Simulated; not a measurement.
# Layer-resolved density of states of 1T-BiSeBr monolayer

The density of states of 1T-BiSeBr monolayer, projected onto the atoms of each layer (LDA, 12 × 12 k-points in the plane). Symbols along the top name the layers, the dashed line is the valence edge. The brightest or darkest 1 % of values share one colour.

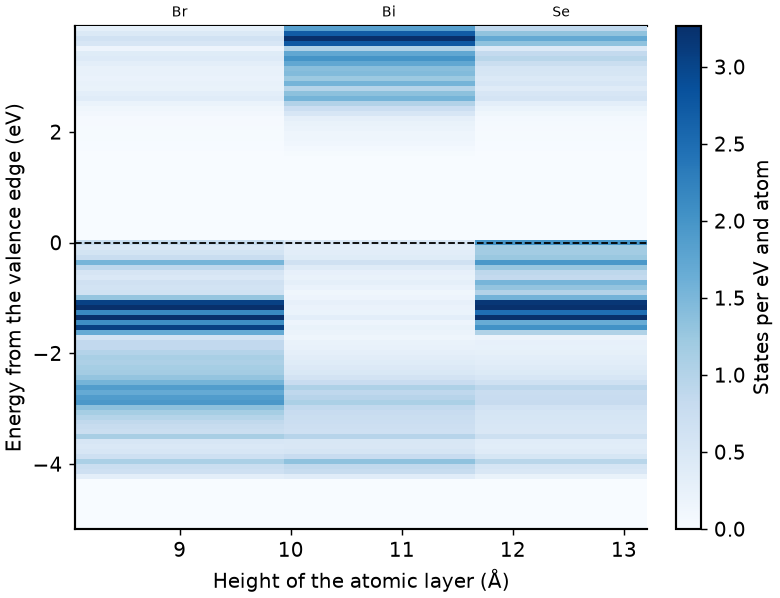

On this mesh of k-points the gap is 1.50 eV, and no layer has states in it. In the top 1 eV of the valence band the Se layer at 12.4 Å has the most states per atom (1.34 per eV), in the lowest 1 eV of the conduction band the Bi layer at 10.9 Å (0.23). Only some of the empty bands were computed, so the map stops below the last of them and may lack states near its top. Spin–orbit coupling is left out. The sheet is a model: the run doesn't tell whether it can be made.

Run time: 7 s on 4 threads of Intel Xeon 6975P-C (Granite Rapids), shared host (SCF, bands and DOS, LDA, BiSeBr, 3 atoms, k-mesh 12×12×1, cutoff 420 eV).
